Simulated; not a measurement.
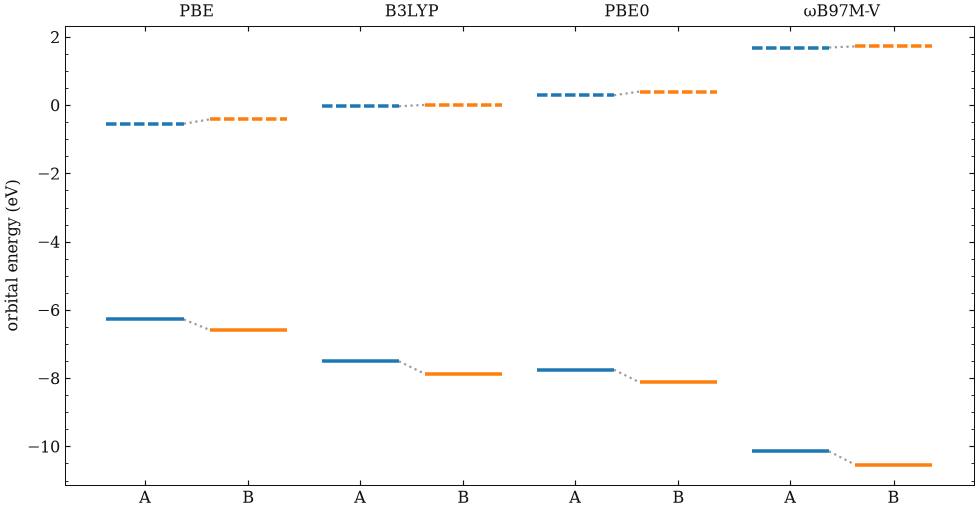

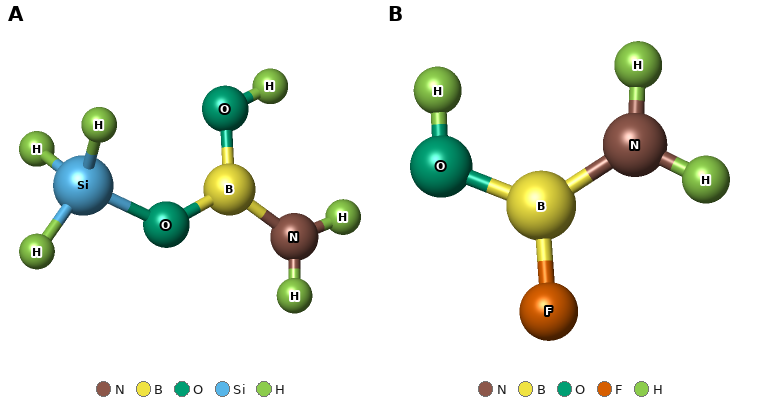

One change: A, BSiNH₆O₂ (SMILES NB(O)O[SiH3]), becomes B, BNH₃OF (SMILES NB(O)F). SiH₃O (bound through O) on B is replaced by F. HOMO (solid) and LUMO (dashed) computed in def2-TZVPP at PBE0-D4/def2-TZVP geometries, both minima by their frequencies, gas phase. Empty levels above zero depend strongly on the basis.

What does the change do to HOMO and LUMO?

Answer. PBE: the HOMO falls by 0.31 eV, the LUMO rises by 0.13 eV, and the separation goes from 5.74 to 6.17 eV. B3LYP: the HOMO falls by 0.37 eV, the LUMO rises by 0.04 eV, and the separation goes from 7.47 to 7.88 eV. PBE0: the HOMO falls by 0.37 eV, the LUMO rises by 0.11 eV, and the separation goes from 8.04 to 8.52 eV. ωB97M-V: the HOMO falls by 0.39 eV, the LUMO rises by 0.03 eV, and the separation goes from 11.83 to 12.25 eV.

Do the functionals agree on the effect?

Answer. They agree on the direction for both levels; the HOMO shift lies between −0.39 and −0.31 eV and the LUMO shift between 0.03 and 0.13 eV, while the separations themselves differ by up to 6.1 eV between functionals.

Known limits of this run: one conformer of each flexible molecule.
